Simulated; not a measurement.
**Run report: BH4OF, molecular dynamics (part 1 of 3)**

System: BH4OF.
Method: RKS PBE/def2-SVP.

It belongs to a series of runs on one base structure; here: dynamics from the highest image of the converged band. Figures and captions count atoms from 1; the log counts them from 0 in places.

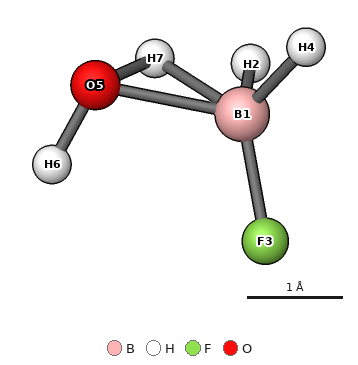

Figure 1. The input geometry (ball-and-stick view, seen at a tilt; atoms are numbered from 1 in the order of the input). Bond lengths as drawn: B–F 1.36 Å, B–H 1.22 to 1.45 Å, B–O 1.58 Å and H–O 0.98 to 1.26 Å.

### The input
```yaml
crystal:
  periodic: [false, false, false]
  atoms:
    - { symbol: B, position_ang: [0.047829, 0.245238, 0.128745] }
    - { symbol: H, position_ang: [-0.36053, -0.359489, 1.312359] }
    - { symbol: F, position_ang: [1.339375, -0.103988, -0.12153] }
    - { symbol: H, position_ang: [-0.811416, 0.021554, -0.70221] }
    - { symbol: O, position_ang: [-0.054361, 1.697029, 0.73882] }
    - { symbol: H, position_ang: [0.854302, 1.939524, 1.013534] }
    - { symbol: H, position_ang: [-0.309995, 0.690732, 1.458282] }
basis:
  gaussian: { orbitals: def2-SVP }
hamiltonian:
  xc: pbe
md:
  timestep: 0.5
  n_steps: 200
  ensemble: nve
  temperature: 300.0
  initial_velocities: maxwell_boltzmann
  seed: 7166
```

Run as:
```bash
dft run input.yaml --threads 1 --pin off --max-ram 2048MiB --backend cpu --events-out ev --progress --plain --runs-dir out
```

### The program's output
```
Engine: dft, x86_64-unknown-linux-gnu
Functional definition: PBE
  parameter kappa = 0.804
  parameter beta = 0.06672455060314922
  exchange = pbe_x(kappa = kappa, mu = beta*pi^2/3)
  correlation = pbe_c(beta = beta)
677 factors; their error is unknown
mean field evaluation 1: about -5491.3197 eV, gradient 4.8e1 eV
mean field evaluation 2: about -5479.1387 eV, gradient 9.4e1 eV
mean field evaluation 4: about -5495.4054 eV, gradient 5.0e0 eV
mean field evaluation 8: about -5495.4200 eV, gradient 1.3e-1 eV
mean field -5495.42007845 eV, -201.9529629534 hartree, gradient 3.8e-5 eV, S^2 0.000000; 0 other end points of the search recorded, 0 dependent functions left out
the calculation of the forces begins
reference -5495.42010566 eV, -201.9529639534 hartree; 13, 13 occupied and 49, 49 virtual orbitals, 677 factors
md step     0: t =     0.00 fs  T =   300.0 K  F+E_penalty+E_count = -5495.42007845 eV  E_kin = 0.193890 eV  conserved = -5495.22618845 eV  (24 SCF iters)
these checks for a lower state are left out or cut short: starts, cluster_reference, orbital_swaps, neighbouring_geometries, increment
677 factors; their error is unknown
mean field evaluation 16: about -5495.4365 eV, gradient 1.0e0 eV
mean field -5495.41328888 eV, -201.9527134413 hartree, gradient 1.3e-5 eV, S^2 0.000000; 0 other end points of the search recorded, 0 dependent functions left out
the calculation of the forces begins
reference -5495.41331601 eV, -201.9527144383 hartree; 13, 13 occupied and 49, 49 virtual orbitals, 677 factors
md step     1: t =     0.50 fs  T =   289.6 K  F+E_penalty+E_count = -5495.41328888 eV  E_kin = 0.187163 eV  conserved = -5495.22612596 eV  (30 SCF iters)
[... from here on the SCF iterations and repeated set-up lines of each step are left out, up to the last step ...]
md step     2: t =     1.00 fs  T =   260.7 K  F+E_penalty+E_count = -5495.39433126 eV  E_kin = 0.168478 eV  conserved = -5495.22585373 eV  (30 SCF iters)
md step     3: t =     1.50 fs  T =   220.0 K  F+E_penalty+E_count = -5495.36762223 eV  E_kin = 0.142181 eV  conserved = -5495.22544097 eV  (29 SCF iters)
md step     4: t =     2.00 fs  T =   177.4 K  F+E_penalty+E_count = -5495.33969110 eV  E_kin = 0.114667 eV  conserved = -5495.22502377 eV  (30 SCF iters)
md step     5: t =     2.50 fs  T =   142.8 K  F+E_penalty+E_count = -5495.31706834 eV  E_kin = 0.092319 eV  conserved = -5495.22474900 eV  (30 SCF iters)
md step     6: t =     3.00 fs  T =   122.8 K  F+E_penalty+E_count = -5495.30404970 eV  E_kin = 0.079348 eV  conserved = -5495.22470173 eV  (30 SCF iters)
md step     7: t =     3.50 fs  T =   118.4 K  F+E_penalty+E_count = -5495.30140683 eV  E_kin = 0.076541 eV  conserved = -5495.22486576 eV  (29 SCF iters)
md step     8: t =     4.00 fs  T =   126.1 K  F+E_penalty+E_count = -5495.30662585 eV  E_kin = 0.081484 eV  conserved = -5495.22514174 eV  (30 SCF iters)
md step     9: t =     4.50 fs  T =   139.3 K  F+E_penalty+E_count = -5495.31540409 eV  E_kin = 0.089998 eV  conserved = -5495.22540608 eV  (29 SCF iters)
md step    10: t =     5.00 fs  T =   151.6 K  F+E_penalty+E_count = -5495.32353288 eV  E_kin = 0.097963 eV  conserved = -5495.22556961 eV  (30 SCF iters)
md step    11: t =     5.50 fs  T =   158.9 K  F+E_penalty+E_count = -5495.32828625 eV  E_kin = 0.102682 eV  conserved = -5495.22560451 eV  (30 SCF iters)
md step    12: t =     6.00 fs  T =   159.9 K  F+E_penalty+E_count = -5495.32888948 eV  E_kin = 0.103352 eV  conserved = -5495.22553716 eV  (30 SCF iters)
md step    13: t =     6.50 fs  T =   155.9 K  F+E_penalty+E_count = -5495.32616029 eV  E_kin = 0.100739 eV  conserved = -5495.22542102 eV  (30 SCF iters)
md step    14: t =     7.00 fs  T =   149.2 K  F+E_penalty+E_count = -5495.32171990 eV  E_kin = 0.096412 eV  conserved = -5495.22530802 eV  (30 SCF iters)
md step    15: t =     7.50 fs  T =   142.3 K  F+E_penalty+E_count = -5495.31720459 eV  E_kin = 0.091974 eV  conserved = -5495.22523041 eV  (30 SCF iters)
md step    16: t =     8.00 fs  T =   137.1 K  F+E_penalty+E_count = -5495.31377372 eV  E_kin = 0.088581 eV  conserved = -5495.22519226 eV  (25 SCF iters)
md step    17: t =     8.50 fs  T =   134.4 K  F+E_penalty+E_count = -5495.31204206 eV  E_kin = 0.086870 eV  conserved = -5495.22517251 eV  (29 SCF iters)
md step    18: t =     9.00 fs  T =   135.0 K  F+E_penalty+E_count = -5495.31239424 eV  E_kin = 0.087257 eV  conserved = -5495.22513750 eV  (30 SCF iters)
md step    19: t =     9.50 fs  T =   139.9 K  F+E_penalty+E_count = -5495.31548297 eV  E_kin = 0.090421 eV  conserved = -5495.22506198 eV  (29 SCF iters)
md step    20: t =    10.00 fs  T =   151.1 K  F+E_penalty+E_count = -5495.32258274 eV  E_kin = 0.097630 eV  conserved = -5495.22495239 eV  (29 SCF iters)
md step    21: t =    10.50 fs  T =   171.1 K  F+E_penalty+E_count = -5495.33545489 eV  E_kin = 0.110598 eV  conserved = -5495.22485705 eV  (29 SCF iters)
md step    22: t =    11.00 fs  T =   202.3 K  F+E_penalty+E_count = -5495.35559653 eV  E_kin = 0.130750 eV  conserved = -5495.22484694 eV  (28 SCF iters)
md step    23: t =    11.50 fs  T =   244.8 K  F+E_penalty+E_count = -5495.38317740 eV  E_kin = 0.158205 eV  conserved = -5495.22497204 eV  (28 SCF iters)
md step    24: t =    12.00 fs  T =   295.7 K  F+E_penalty+E_count = -5495.41631925 eV  E_kin = 0.191096 eV  conserved = -5495.22522296 eV  (28 SCF iters)
md step    25: t =    12.50 fs  T =   349.3 K  F+E_penalty+E_count = -5495.45128013 eV  E_kin = 0.225751 eV  conserved = -5495.22552884 eV  (28 SCF iters)
md step    26: t =    13.00 fs  T =   398.8 K  F+E_penalty+E_count = -5495.48356656 eV  E_kin = 0.257775 eV  conserved = -5495.22579173 eV  (28 SCF iters)
md step    27: t =    13.50 fs  T =   438.7 K  F+E_penalty+E_count = -5495.50946009 eV  E_kin = 0.283532 eV  conserved = -5495.22592829 eV  (28 SCF iters)
md step    28: t =    14.00 fs  T =   466.4 K  F+E_penalty+E_count = -5495.52732170 eV  E_kin = 0.301428 eV  conserved = -5495.22589355 eV  (28 SCF iters)
md step    29: t =    14.50 fs  T =   483.7 K  F+E_penalty+E_count = -5495.53827745 eV  E_kin = 0.312590 eV  conserved = -5495.22568760 eV  (28 SCF iters)
md step    30: t =    15.00 fs  T =   496.4 K  F+E_penalty+E_count = -5495.54615714 eV  E_kin = 0.320802 eV  conserved = -5495.22535491 eV  (28 SCF iters)
md step    31: t =    15.50 fs  T =   513.2 K  F+E_penalty+E_count = -5495.55669216 eV  E_kin = 0.331709 eV  conserved = -5495.22498359 eV  (27 SCF iters)
md step    32: t =    16.00 fs  T =   543.6 K  F+E_penalty+E_count = -5495.57602891 eV  E_kin = 0.351332 eV  conserved = -5495.22469738 eV  (28 SCF iters)
md step    33: t =    16.50 fs  T =   594.3 K  F+E_penalty+E_count = -5495.60873167 eV  E_kin = 0.384102 eV  conserved = -5495.22463015 eV  (28 SCF iters)
md step    34: t =    17.00 fs  T =   666.7 K  F+E_penalty+E_count = -5495.65573209 eV  E_kin = 0.430861 eV  conserved = -5495.22487101 eV  (25 SCF iters)
md step    35: t =    17.50 fs  T =   754.6 K  F+E_penalty+E_count = -5495.71310415 eV  E_kin = 0.487715 eV  conserved = -5495.22538931 eV  (28 SCF iters)
md step    36: t =    18.00 fs  T =   845.9 K  F+E_penalty+E_count = -5495.77271882 eV  E_kin = 0.546715 eV  conserved = -5495.22600412 eV  (28 SCF iters)
md step    37: t =    18.50 fs  T =   926.3 K  F+E_penalty+E_count = -5495.82509819 eV  E_kin = 0.598636 eV  conserved = -5495.22646221 eV  (28 SCF iters)
md step    38: t =    19.00 fs  T =   985.1 K  F+E_penalty+E_count = -5495.86325388 eV  E_kin = 0.636667 eV  conserved = -5495.22658736 eV  (28 SCF iters)
md step    39: t =    19.50 fs  T =  1019.6 K  F+E_penalty+E_count = -5495.88532282 eV  E_kin = 0.658940 eV  conserved = -5495.22638266 eV  (27 SCF iters)
md step    40: t =    20.00 fs  T =  1034.4 K  F+E_penalty+E_count = -5495.89453576 eV  E_kin = 0.668533 eV  conserved = -5495.22600292 eV  (27 SCF iters)
md step    41: t =    20.50 fs  T =  1038.7 K  F+E_penalty+E_count = -5495.89691495 eV  E_kin = 0.671280 eV  conserved = -5495.22563488 eV  (27 SCF iters)
md step    42: t =    21.00 fs  T =  1041.4 K  F+E_penalty+E_count = -5495.89842934 eV  E_kin = 0.673037 eV  conserved = -5495.22539190 eV  (26 SCF iters)
md step    43: t =    21.50 fs  T =  1048.9 K  F+E_penalty+E_count = -5495.90316857 eV  E_kin = 0.677876 eV  conserved = -5495.22529264 eV  (26 SCF iters)
md step    44: t =    22.00 fs  T =  1063.9 K  F+E_penalty+E_count = -5495.91292489 eV  E_kin = 0.687621 eV  conserved = -5495.22530416 eV  (26 SCF iters)
md step    45: t =    22.50 fs  T =  1086.5 K  F+E_penalty+E_count = -5495.92761042 eV  E_kin = 0.702222 eV  conserved = -5495.22538848 eV  (27 SCF iters)
md step    46: t =    23.00 fs  T =  1114.5 K  F+E_penalty+E_count = -5495.94582693 eV  E_kin = 0.720311 eV  conserved = -5495.22551632 eV  (25 SCF iters)
md step    47: t =    23.50 fs  T =  1144.5 K  F+E_penalty+E_count = -5495.96534222 eV  E_kin = 0.739685 eV  conserved = -5495.22565712 eV  (27 SCF iters)
md step    48: t =    24.00 fs  T =  1172.6 K  F+E_penalty+E_count = -5495.98360307 eV  E_kin = 0.757837 eV  conserved = -5495.22576614 eV  (27 SCF iters)
md step    49: t =    24.50 fs  T =  1195.5 K  F+E_penalty+E_count = -5495.99845305 eV  E_kin = 0.772660 eV  conserved = -5495.22579318 eV  (26 SCF iters)
md step    50: t =    25.00 fs  T =  1211.8 K  F+E_penalty+E_count = -5496.00890055 eV  E_kin = 0.783178 eV  conserved = -5495.22572283 eV  (26 SCF iters)
md step    51: t =    25.50 fs  T =  1222.0 K  F+E_penalty+E_count = -5496.01536306 eV  E_kin = 0.789748 eV  conserved = -5495.22561469 eV  (26 SCF iters)
md step    52: t =    26.00 fs  T =  1227.4 K  F+E_penalty+E_count = -5496.01883757 eV  E_kin = 0.793249 eV  conserved = -5495.22558886 eV  (26 SCF iters)
md step    53: t =    26.50 fs  T =  1227.8 K  F+E_penalty+E_count = -5496.01925644 eV  E_kin = 0.793527 eV  conserved = -5495.22572909 eV  (23 SCF iters)
md step    54: t =    27.00 fs  T =  1219.9 K  F+E_penalty+E_count = -5496.01440149 eV  E_kin = 0.788423 eV  conserved = -5495.22597808 eV  (27 SCF iters)
md step    55: t =    27.50 fs  T =  1198.6 K  F+E_penalty+E_count = -5496.00080919 eV  E_kin = 0.774663 eV  conserved = -5495.22614658 eV  (27 SCF iters)
md step    56: t =    28.00 fs  T =  1161.1 K  F+E_penalty+E_count = -5495.97647771 eV  E_kin = 0.750418 eV  conserved = -5495.22605946 eV  (26 SCF iters)
md step    57: t =    28.50 fs  T =  1110.3 K  F+E_penalty+E_count = -5495.94330548 eV  E_kin = 0.717599 eV  conserved = -5495.22570625 eV  (27 SCF iters)
md step    58: t =    29.00 fs  T =  1055.0 K  F+E_penalty+E_count = -5495.90713451 eV  E_kin = 0.681876 eV  conserved = -5495.22525813 eV  (27 SCF iters)
md step    59: t =    29.50 fs  T =  1006.1 K  F+E_penalty+E_count = -5495.87516330 eV  E_kin = 0.650220 eV  conserved = -5495.22494375 eV  (27 SCF iters)
md step    60: t =    30.00 fs  T =   971.1 K  F+E_penalty+E_count = -5495.85251550 eV  E_kin = 0.627617 eV  conserved = -5495.22489828 eV  (27 SCF iters)
md step    61: t =    30.50 fs  T =   951.7 K  F+E_penalty+E_count = -5495.84017025 eV  E_kin = 0.615070 eV  conserved = -5495.22510060 eV  (26 SCF iters)
md step    62: t =    31.00 fs  T =   943.5 K  F+E_penalty+E_count = -5495.83519340 eV  E_kin = 0.609768 eV  conserved = -5495.22542587 eV  (27 SCF iters)
md step    63: t =    31.50 fs  T =   938.9 K  F+E_penalty+E_count = -5495.83256295 eV  E_kin = 0.606822 eV  conserved = -5495.22574060 eV  (26 SCF iters)
md step    64: t =    32.00 fs  T =   930.3 K  F+E_penalty+E_count = -5495.82721858 eV  E_kin = 0.601258 eV  conserved = -5495.22596013 eV  (27 SCF iters)
md step    65: t =    32.50 fs  T =   912.0 K  F+E_penalty+E_count = -5495.81544804 eV  E_kin = 0.589399 eV  conserved = -5495.22604899 eV  (26 SCF iters)
md step    66: t =    33.00 fs  T =   881.3 K  F+E_penalty+E_count = -5495.79555623 eV  E_kin = 0.569565 eV  conserved = -5495.22599115 eV  (26 SCF iters)
md step    67: t =    33.50 fs  T =   839.3 K  F+E_penalty+E_count = -5495.76818706 eV  E_kin = 0.542408 eV  conserved = -5495.22577859 eV  (26 SCF iters)
md step    68: t =    34.00 fs  T =   790.6 K  F+E_penalty+E_count = -5495.73643419 eV  E_kin = 0.510995 eV  conserved = -5495.22543924 eV  (26 SCF iters)
md step    69: t =    34.50 fs  T =   743.1 K  F+E_penalty+E_count = -5495.70533924 eV  E_kin = 0.480262 eV  conserved = -5495.22507762 eV  (25 SCF iters)
md step    70: t =    35.00 fs  T =   704.6 K  F+E_penalty+E_count = -5495.68024982 eV  E_kin = 0.455390 eV  conserved = -5495.22485973 eV  (25 SCF iters)
md step    71: t =    35.50 fs  T =   680.0 K  F+E_penalty+E_count = -5495.66436028 eV  E_kin = 0.439459 eV  conserved = -5495.22490158 eV  (23 SCF iters)
md step    72: t =    36.00 fs  T =   668.3 K  F+E_penalty+E_count = -5495.65706903 eV  E_kin = 0.431920 eV  conserved = -5495.22514876 eV  (26 SCF iters)
md step    73: t =    36.50 fs  T =   664.5 K  F+E_penalty+E_count = -5495.65482826 eV  E_kin = 0.429434 eV  conserved = -5495.22539415 eV  (24 SCF iters)
md step    74: t =    37.00 fs  T =   663.3 K  F+E_penalty+E_count = -5495.65415757 eV  E_kin = 0.428705 eV  conserved = -5495.22545294 eV  (26 SCF iters)
md step    75: t =    37.50 fs  T =   663.7 K  F+E_penalty+E_count = -5495.65430184 eV  E_kin = 0.428975 eV  conserved = -5495.22532691 eV  (25 SCF iters)
md step    76: t =    38.00 fs  T =   668.4 K  F+E_penalty+E_count = -5495.65719354 eV  E_kin = 0.432002 eV  conserved = -5495.22519194 eV  (27 SCF iters)
md step    77: t =    38.50 fs  T =   680.3 K  F+E_penalty+E_count = -5495.66488622 eV  E_kin = 0.439657 eV  conserved = -5495.22522967 eV  (27 SCF iters)
md step    78: t =    39.00 fs  T =   698.4 K  F+E_penalty+E_count = -5495.67687853 eV  E_kin = 0.451407 eV  conserved = -5495.22547178 eV  (27 SCF iters)
md step    79: t =    39.50 fs  T =   717.6 K  F+E_penalty+E_count = -5495.68959499 eV  E_kin = 0.463799 eV  conserved = -5495.22579572 eV  (27 SCF iters)
md step    80: t =    40.00 fs  T =   730.5 K  F+E_penalty+E_count = -5495.69816672 eV  E_kin = 0.472131 eV  conserved = -5495.22603564 eV  (27 SCF iters)
md step    81: t =    40.50 fs  T =   731.6 K  F+E_penalty+E_count = -5495.69892714 eV  E_kin = 0.472840 eV  conserved = -5495.22608753 eV  (27 SCF iters)
md step    82: t =    41.00 fs  T =   719.7 K  F+E_penalty+E_count = -5495.69105105 eV  E_kin = 0.465112 eV  conserved = -5495.22593880 eV  (27 SCF iters)
md step    83: t =    41.50 fs  T =   698.1 K  F+E_penalty+E_count = -5495.67680936 eV  E_kin = 0.451162 eV  conserved = -5495.22564695 eV  (25 SCF iters)
md step    84: t =    42.00 fs  T =   673.7 K  F+E_penalty+E_count = -5495.66070648 eV  E_kin = 0.435397 eV  conserved = -5495.22530910 eV  (27 SCF iters)
md step    85: t =    42.50 fs  T =   654.4 K  F+E_penalty+E_count = -5495.64797733 eV  E_kin = 0.422943 eV  conserved = -5495.22503436 eV  (26 SCF iters)
md step    86: t =    43.00 fs  T =   646.7 K  F+E_penalty+E_count = -5495.64286788 eV  E_kin = 0.417944 eV  conserved = -5495.22492423 eV  (26 SCF iters)
md step    87: t =    43.50 fs  T =   652.9 K  F+E_penalty+E_count = -5495.64703913 eV  E_kin = 0.421991 eV  conserved = -5495.22504862 eV  (27 SCF iters)
md step    88: t =    44.00 fs  T =   670.1 K  F+E_penalty+E_count = -5495.65849483 eV  E_kin = 0.433088 eV  conserved = -5495.22540699 eV  (27 SCF iters)
md step    89: t =    44.50 fs  T =   689.7 K  F+E_penalty+E_count = -5495.67164583 eV  E_kin = 0.445760 eV  conserved = -5495.22588556 eV  (25 SCF iters)
md step    90: t =    45.00 fs  T =   700.7 K  F+E_penalty+E_count = -5495.67910786 eV  E_kin = 0.452838 eV  conserved = -5495.22626990 eV  (27 SCF iters)
md step    91: t =    45.50 fs  T =   694.1 K  F+E_penalty+E_count = -5495.67497107 eV  E_kin = 0.448618 eV  conserved = -5495.22635310 eV  (27 SCF iters)
md step    92: t =    46.00 fs  T =   668.1 K  F+E_penalty+E_count = -5495.65789234 eV  E_kin = 0.431810 eV  conserved = -5495.22608202 eV  (26 SCF iters)
md step    93: t =    46.50 fs  T =   628.6 K  F+E_penalty+E_count = -5495.63187603 eV  E_kin = 0.406266 eV  conserved = -5495.22560984 eV  (26 SCF iters)
md step    94: t =    47.00 fs  T =   586.1 K  F+E_penalty+E_count = -5495.60399961 eV  E_kin = 0.378811 eV  conserved = -5495.22518909 eV  (26 SCF iters)
md step    95: t =    47.50 fs  T =   550.3 K  F+E_penalty+E_count = -5495.58066115 eV  E_kin = 0.355673 eV  conserved = -5495.22498771 eV  (27 SCF iters)
md step    96: t =    48.00 fs  T =   526.1 K  F+E_penalty+E_count = -5495.56501697 eV  E_kin = 0.340020 eV  conserved = -5495.22499698 eV  (26 SCF iters)
md step    97: t =    48.50 fs  T =   513.5 K  F+E_penalty+E_count = -5495.55698932 eV  E_kin = 0.331890 eV  conserved = -5495.22509889 eV  (27 SCF iters)
md step    98: t =    49.00 fs  T =   510.2 K  F+E_penalty+E_count = -5495.55495621 eV  E_kin = 0.329765 eV  conserved = -5495.22519135 eV  (27 SCF iters)
md step    99: t =    49.50 fs  T =   513.8 K  F+E_penalty+E_count = -5495.55731463 eV  E_kin = 0.332066 eV  conserved = -5495.22524910 eV  (26 SCF iters)
md step   100: t =    50.00 fs  T =   522.5 K  F+E_penalty+E_count = -5495.56296795 eV  E_kin = 0.337670 eV  conserved = -5495.22529828 eV  (27 SCF iters)
md step   101: t =    50.50 fs  T =   534.8 K  F+E_penalty+E_count = -5495.57102996 eV  E_kin = 0.345667 eV  conserved = -5495.22536341 eV  (26 SCF iters)
md step   102: t =    51.00 fs  T =   549.3 K  F+E_penalty+E_count = -5495.58048390 eV  E_kin = 0.355040 eV  conserved = -5495.22544345 eV  (26 SCF iters)
md step   103: t =    51.50 fs  T =   564.2 K  F+E_penalty+E_count = -5495.59017068 eV  E_kin = 0.364645 eV  conserved = -5495.22552604 eV  (27 SCF iters)
md step   104: t =    52.00 fs  T =   577.6 K  F+E_penalty+E_count = -5495.59891078 eV  E_kin = 0.373290 eV  conserved = -5495.22562092 eV  (27 SCF iters)
md step   105: t =    52.50 fs  T =   587.3 K  F+E_penalty+E_count = -5495.60532187 eV  E_kin = 0.379558 eV  conserved = -5495.22576353 eV  (27 SCF iters)
md step   106: t =    53.00 fs  T =   590.1 K  F+E_penalty+E_count = -5495.60732085 eV  E_kin = 0.381357 eV  conserved = -5495.22596417 eV  (25 SCF iters)
md step   107: t =    53.50 fs  T =   581.7 K  F+E_penalty+E_count = -5495.60207699 eV  E_kin = 0.375940 eV  conserved = -5495.22613740 eV  (26 SCF iters)
md step   108: t =    54.00 fs  T =   558.9 K  F+E_penalty+E_count = -5495.58736147 eV  E_kin = 0.361248 eV  conserved = -5495.22611308 eV  (24 SCF iters)
```

Time and hardware: the PBE/def2-SVP dynamics run behind this (7 atoms in its input) took 2.6 min of wall time on one thread of Intel Xeon Platinum 8488C (Sapphire Rapids), with a peak memory of 0.12 GiB. The host was shared with other jobs. The program was a development build.
